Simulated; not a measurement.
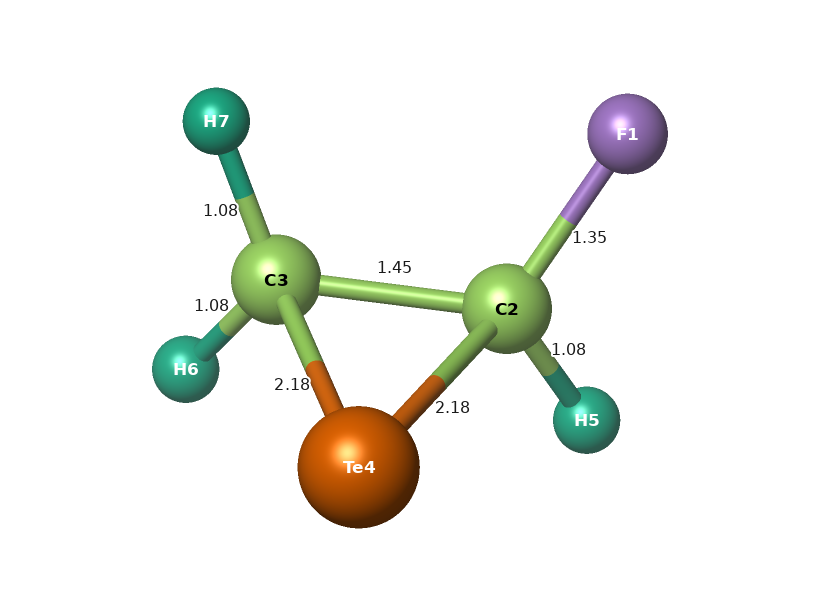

The numbers beside the sticks are distances in Å. Sticks don't show bond order. The computed structure is the end point of a PBE0-D4/def2-TZVP optimisation.

Which of the marked bonds are single, double, triple or aromatic?

F1–C2 single; C2–C3 single; C2–Te4 single; C2–H5 single; C3–Te4 single; C3–H6 single; C3–H7 single.

Give the structure as SMILES.

F[C@@H]1C[Te]1

Time and hardware: the PBE0-D4/def2-TZVP relaxation behind this (7 atoms in its input) took 29 s (wall time) on 2 threads of Arm Neoverse V1. The host was shared, and the program was a development build.
